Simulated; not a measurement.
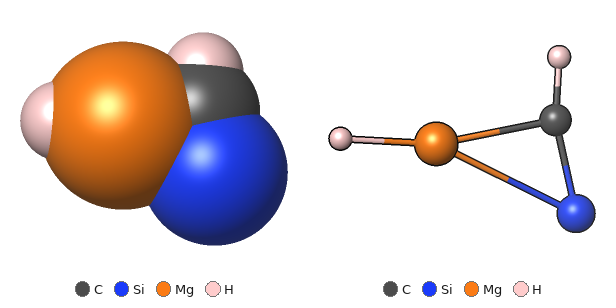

Two views of one molecule.

Computed geometry: PBE0-D4/def2-TZVP optimisation. No frequency run is at hand to confirm it as a minimum.

Give the formula.

Answer. CH2MgSi, 5 atoms: 1 carbon, 2 hydrogen, 1 magnesium and 1 silicon.

Give the symmetry (Schoenflies symbol).

Answer. Cs.

The parts below concern this one geometry. Atoms keep their numbers from picture to picture.

### Shape

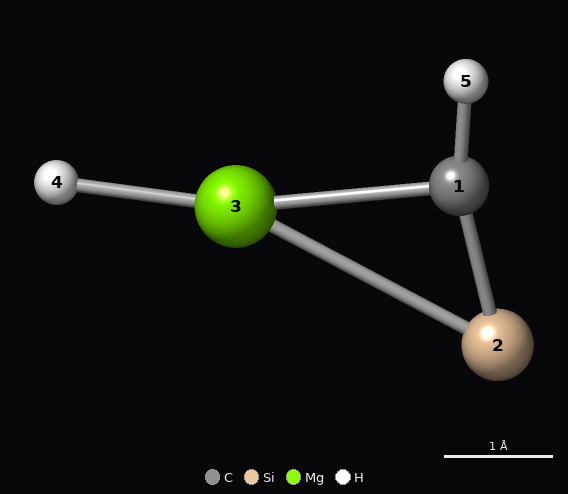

Atoms carry their numbers in the input. No frequency run is at hand to confirm it as a minimum.

Which atoms are bonded, and how long are the bonds?

```csv
bond,length (Å)
C1–Si2,1.655
C1–Mg3,2.141
C1–H5,1.085
Si2–Mg3,2.763
Mg3–H4,1.698
```

### Dipole moment

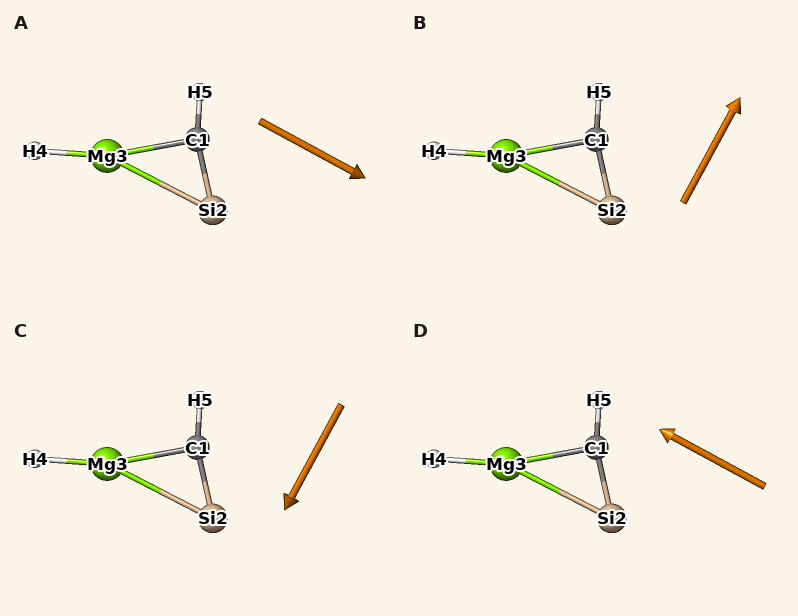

The same molecule four times, each with an arrow. No frequency run is at hand to confirm it as a minimum. Level of theory: RKS PBE0-D4/def2-TZVP.

Which arrow points along the dipole moment, from the negative to the positive end?

Answer. B. The dipole moment is 0.47 D; it points from the side of H4 to the side of H5 (the outermost atoms at the two ends).

### Charges

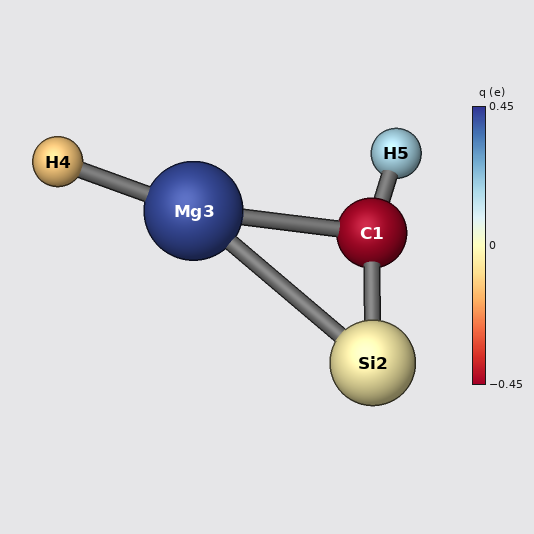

Atoms are coloured by their Mulliken charges. No frequency run is at hand to confirm it as a minimum. Method: RKS PBE0-D4/def2-TZVP.

Which atom carries the highest charge (most positive or least negative)?

Answer. Mg3 (0.42 e).

And the lowest?

Answer. C1 (−0.44 e).

Give the Mulliken charges atom by atom.

```tsv
atom	value (e)
C1	−0.44
Si2	−0.04
Mg3	0.42
H4	−0.12
H5	0.18
```

### Electronic properties

No frequency run is at hand to confirm it as a minimum. Properties computed with RKS PBE0-D4/def2-TZVPP.

What does the calculation give?

- HOMO energy (Kohn–Sham orbital): −6.85 eV
- LUMO energy (Kohn–Sham orbital): −2.02 eV
- HOMO–LUMO gap: 4.83 eV

Mulliken values depend strongly on the basis set and can even reverse the polarity of a bond.

Wall times with 5 atoms in the input: PBE0-D4/def2-TZVPP, 1.4 s; PBE0-D4/def2-TZVP, 9 s. They ran on 2 threads of Arm Neoverse V2. Launch command: `dft run in.yaml --threads 2 --pin off --events-out ev --progress --plain --max-ram 4352MiB`. This isn't a like-for-like benchmark. The hosts were shared, and the program was a development build.
